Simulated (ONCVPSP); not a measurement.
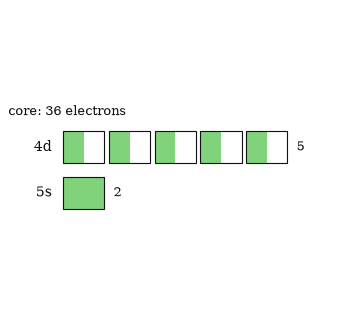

Figure 1. The valence shells of the reference configuration: a box for each of the 2l + 1 orbitals, shaded by the share of the shell that is filled, with the electron count at the right.

## Run report: Tc, pseudopotential generation

Technetium (Tc, Z = 43), core [Kr], reference valence 4d5 5s2, valence charge 7. Level asked for: ONCV potential, PBE, scalar-relativistic, made with ONCVPSP 4.0.1.

What the run reported:

| quantity | value |
| --- | --- |
| outcome | ended with an error |
| hardware | 1 CPU thread, shared host |
| wall time | 1.1 s |

What went wrong:

The generator stopped with the message “ERROR pspot: first pseudo wave function has node, program will stop”. In words: the optimised pseudo-wave of the first projector has a node, so the radial equation cannot be inverted for a potential. It was at work on the p channel when it stopped.

Input file:
```
# ATOM AND REFERENCE CONFIGURATION
# atsym  z   nc   nv     iexc    psfile
  Tc 43.00    8    2        4      upf
#
#   n    l    f
    1    0    2.00
    2    0    2.00
    2    1    6.00
    3    0    2.00
    3    1    6.00
    3    2   10.00
    4    0    2.00
    4    1    6.00
    4    2    5.00
    5    0    2.00
#
# PSEUDOPOTENTIAL AND OPTIMIZATION
# lmax
    2
#
#   l,   rc,      ep,       ncon, nbas, qcut
    0    2.45    0.00    4    8    2.50
    1    1.95    0.21    3    7    4.40
    2    2.20    0.00    3    8    7.90
#
# LOCAL POTENTIAL
# lloc, lpopt,  rc(5),   dvloc0
    4    4    1.50    0.00
#
# VANDERBILT-KLEINMAN-BYLANDER PROJECTORs
# l, nproj, debl
    0    2    3.80
    1    2    1.70
    2    1    3.30
#
# MODEL CORE CHARGE
# icmod, fcfact, rcfact
    3    4.00    1.70
#
# LOG DERIVATIVE ANALYSIS
# epsh1, epsh2, depsh
   -2.00    5.00    0.02
#
# OUTPUT GRID
# rlmax, drl
    6.00    0.01
#
# TEST CONFIGURATIONS
# ncnf
    4
# nvcnf
#   n    l    f
    2
    4    2    5.00
    5    0    1.00
#
    2
    4    2    5.00
    5    0    0.00
#
    2
    4    2    4.00
    5    0    0.00
#
    2
    4    2    3.00
    5    0    0.00
#
```

Run as:
```bash
oncvpsp.x < Tc.dat > Tc.out
```

The program's output (extracts):
```
ONCVPSP  (Optimized Norm-Conservinng Vanderbilt PSeudopotential)
scalar-relativistic version 4.0.1

#   n    l    f        energy (Ha)
    1    0    2.00    -7.6691233E+02
    2    0    2.00    -1.0941704E+02
    2    1    6.00    -9.7925166E+01
    3    0    2.00    -1.9059584E+01
    3    1    6.00    -1.5287085E+01
    3    2   10.00    -9.1830968E+00
    4    0    2.00    -2.6966468E+00
    4    1    6.00    -1.6663199E+00
    4    2    5.00    -2.4482824E-01
    5    0    2.00    -1.8533585E-01

Reference configufation results
  iterations    26
  all-electron total energy (Ha)   -4.28559224D+03

Begin loop to  construct optimized pseudo wave functions
and semi-local pseudopoentials for all angular momenta

   Wellstate for l =  0  n =  8
     eigenvalue =   3.6147
     asymptotic potential =   4.1147
     half-point radius =  4.4354

Calculating optimized projector #   1

 for l=   0

    Fraction of norm inside rc  0.253409
    Optimizing pswf for qcut=   2.50 a_B^-1,  ecut=   3.13 Ha
    Residual kinetic energy error=  8.03D-04 Ha

    Energy error per electron        Cutoff
         Ha          eV             Ha
         0.01000     0.27211        1.89
         0.00100     0.02721        3.01
         0.00010     0.00272        7.44
         0.00001     0.00027       20.85

Calculating optimized projector #   2

 for l=   0

    Fraction of norm inside rc  0.126780
    Optimizing pswf for qcut=   2.50 a_B^-1,  ecut=   3.13 Ha
    Residual kinetic energy error=  4.11D-01 Ha

    Energy error per electron        Cutoff
         Ha          eV             Ha
         0.01000     0.27211       16.23
         0.00100     0.02721       34.37
         0.00010     0.00272       39.53
         0.00001     0.00027       46.13

   Wellstate for l =  1  n =  5
     eigenvalue =   0.2100
     asymptotic potential =   0.7100
     half-point radius =  3.5939

   Wellstate for l =  1  n =  6
     eigenvalue =   1.9100
     asymptotic potential =   2.4100
     half-point radius =  3.3754

Calculating optimized projector #   1

 for l=   1

    Fraction of norm inside rc  0.117324
    Optimizing pswf for qcut=   4.40 a_B^-1,  ecut=   9.70 Ha
    Residual kinetic energy error=  3.56D-03 Ha
 ERROR pspot:  first pseudo wave function has node,          program will stop
 ERROR pspot: try changing psp parameters for this l
```

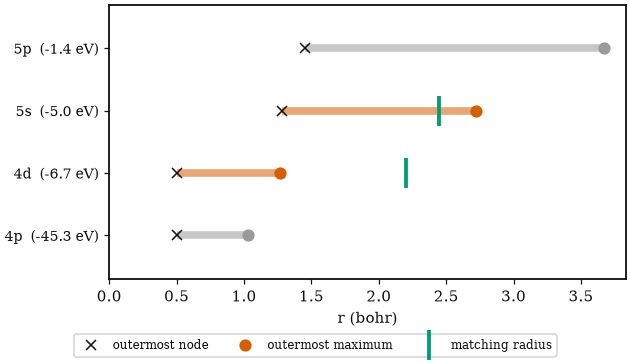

Figure 2. Outer shells of the all-electron reference atom: each bar runs from the outermost node (or the nucleus) to the outermost maximum of u(r); the tick is the radius chosen for the pseudo-wave. Shells without a tick have no pseudo-wave of their own. Levels, nodes and maxima are from ld1.x, scalar-relativistic.

- Radii against the shells: 4d: 2.20 bohr, outside the maximum; 5s: 2.45 bohr, between node and maximum.
